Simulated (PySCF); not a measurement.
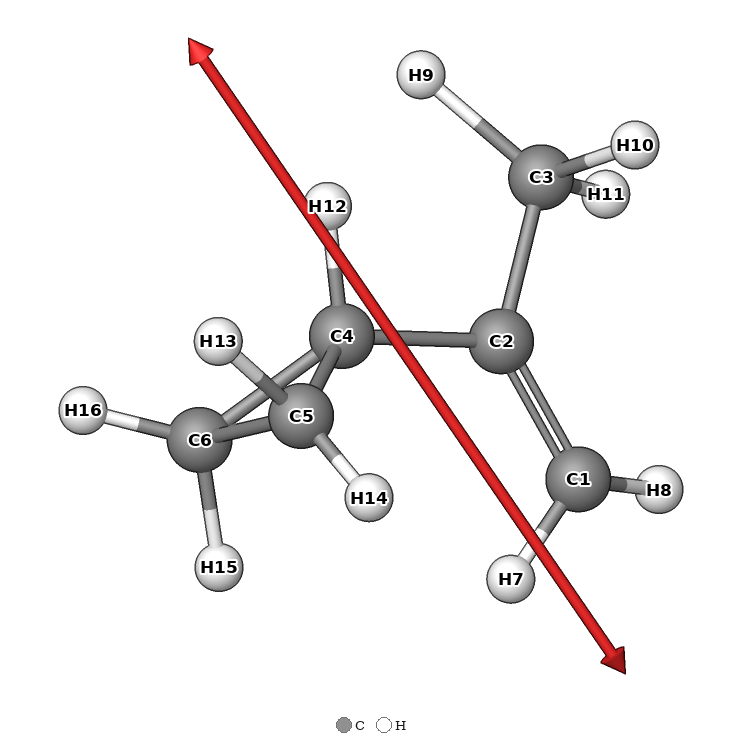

The double arrow shows the direction of the transition dipole to excited singlet state 1 (its length means nothing). Geometry: a distorted geometry made from a computed GFN2-xTB structure, not a minimum. Method: TDDFT CAM-B3LYP/def2-SVPD, vertical, gas phase, core orbitals frozen in the response (PySCF 2.14.0).

Question. How is the transition polarised?

Answer. Nearly parallel to the C1–C2 bond.

Question. Where does the transition lie, and how strong is it?

Answer. 6.11 eV (203 nm), oscillator strength 0.24, mainly HOMO → LUMO (weight 0.95); transition dipole 3.23 D.

Timing: the TDDFT CAM-B3LYP/def2-SVPD run behind this (16 atoms in its input) took 24 s of wall time on one thread (processor not recorded).
